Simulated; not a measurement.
System: the lawrencium ion Lr²⁺, configuration [Rn] 5f14 7s1 (high spin). Level of theory: non-relativistic Kohn-Sham, exchange-only B88, spin-polarised, spherical densities, point nucleus. Computed with the in-house radial solver.

```
Z 103
configuration [Rn] 5f14 7s1
relativity non-relativistic
functional b88,
spin polarised
nucleus point
```

The run was one of a batch (task.json lists them), launched with:
```bash
python run_ks.py task.json out
```

Wanted: the screened charge −r V(r) of the Kohn-Sham potential of spin up.

Close to the nucleus it reaches 103, near the nuclear charge 103. It falls through 52.5, midway between the nuclear and the ionic charge, at r = 0.14 bohr, and stands at 2.13 at the end of the plot (r = 11 bohr); the net charge is +2. The exact potential would level off one unit above the net charge.

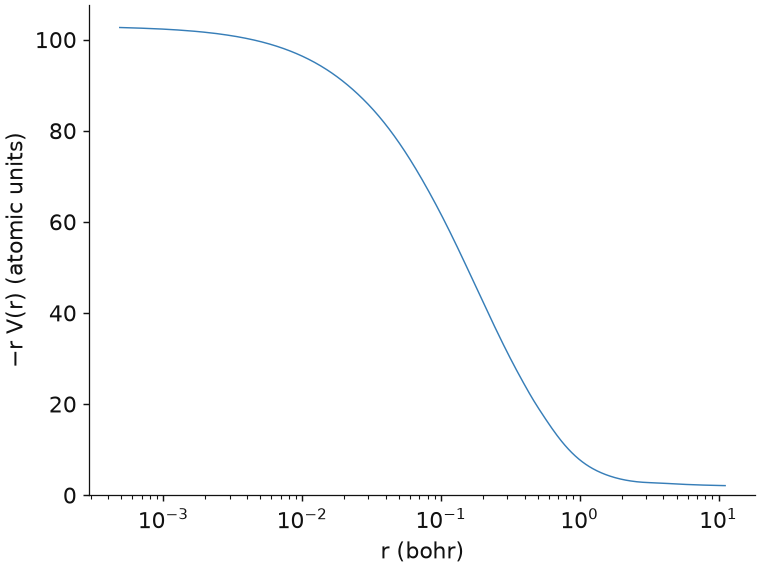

The run behind this needed 0.51 s on one thread of Arm Neoverse N1. The host was shared, so the time is rough.
